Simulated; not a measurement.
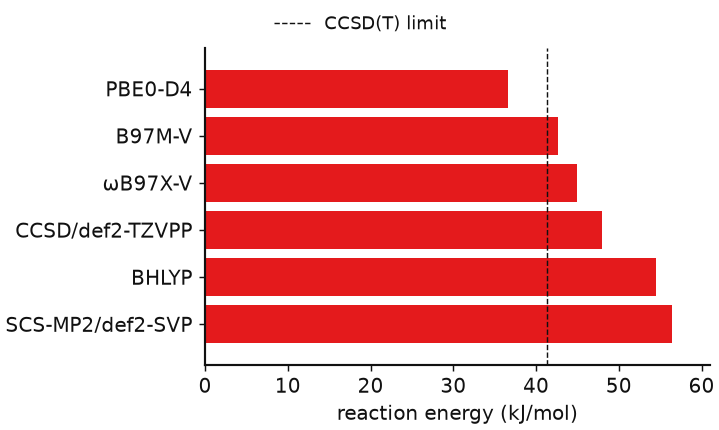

Electronic reaction energy of C₂H₉BOSi (CB(C)O[SiH3]) + CH₄S (CS) → C₃H₉BS (CSB(C)C) + SiH₄O (O[SiH3]) (SMILES in brackets) at several levels (functionals in def2-TZVPP unless a basis is named), isolated molecules at PBE0-D4 triple-zeta geometries, minima by their frequencies, no zero-point or thermal terms. The line is frozen-core CCSD(T) at the basis limit (MP2 extrapolated from triple and quadruple zeta, plus CCSD(T) less MP2 in a smaller set). No dispersion term is added to BHLYP. The distance of CCSD/def2-TZVPP and SCS-MP2/def2-SVP to the limit includes basis error.

Question: What do zero-point energy and temperature add?

Answer: Zero-point change 4.4 kJ/mol; at 298.15 K and 1 bar the CCSD(T) limit plus thermal terms gives an enthalpy of reaction of 45.5 and a free energy of 47.5 kJ/mol (harmonic PBE0-D4 modes, ideal gas).

Question: Give the values.

Answer:
| level | kJ/mol | less CCSD(T) limit |
| --- | --- | --- |
| PBE0-D4 | 36.6 | −4.6 |
| B97M-V | 42.7 | 1.4 |
| ωB97X-V | 45.0 | 3.7 |
| CCSD/def2-TZVPP | 48.0 | 6.7 |
| BHLYP | 54.5 | 13.2 |
| SCS-MP2/def2-SVP | 56.5 | 15.2 |
| CCSD(T) limit | 41.3 | 0.0 |

Caveats: one conformer of each flexible molecule.
